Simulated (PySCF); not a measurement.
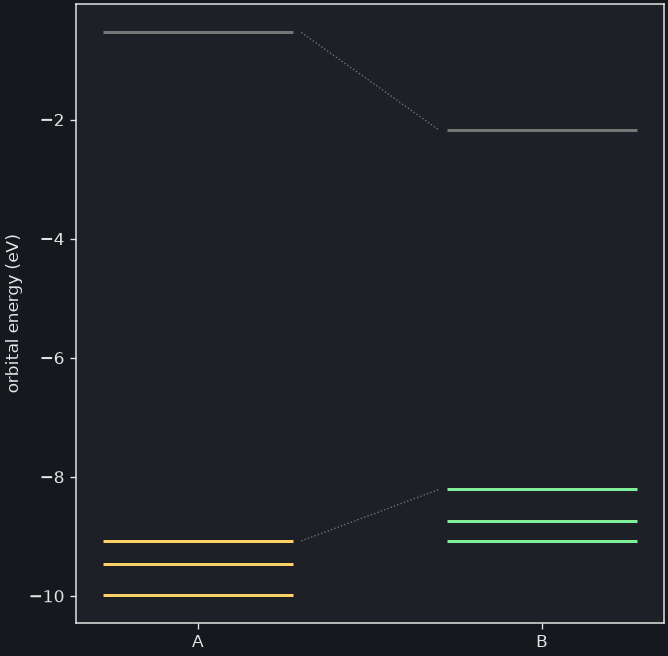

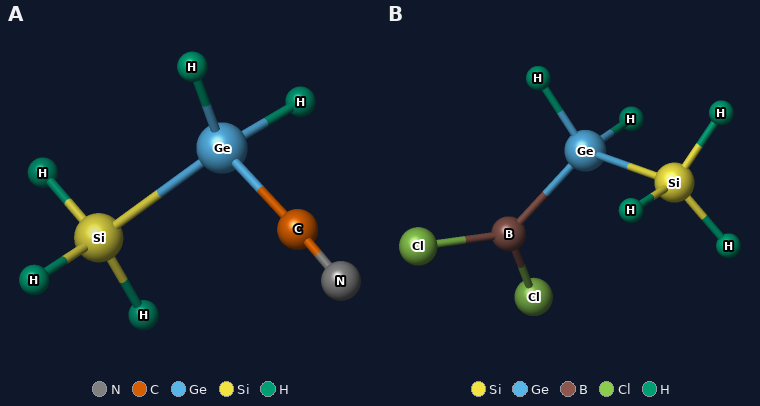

Related molecules: A is CH₅GeNSi, SMILES N#[C][GeH2][SiH3], singlet; B is BGeSiH₅Cl₂, SMILES [SiH3][GeH2][B](Cl)Cl, singlet. Frontier orbital energies, PBE0/def2-SVPD, PySCF, at a GFN2-xTB geometry (no frequency check); drawn are at most three filled levels and, in grey, the LUMO with any level within 0.03 eV of it; dotted lines join the HOMOs and the LUMOs.

What does the change do to the frontier levels?

From A to B the HOMO rises by 0.86 eV and the LUMO falls by 1.64 eV, so the separation goes from 8.54 to 6.04 eV.

Limits of at least one run: one conformer of a flexible molecule; the tight-binding geometry is rougher than a DFT one and adds to the error.

Timing: of two timed runs behind this (TDDFT PBE0/def2-SVPD; inputs of 9 to 10 atoms), the shorter took 15 s of wall time and the longer 24 s, on one thread of Intel Xeon Platinum 8259CL. The hosts were shared with other jobs.
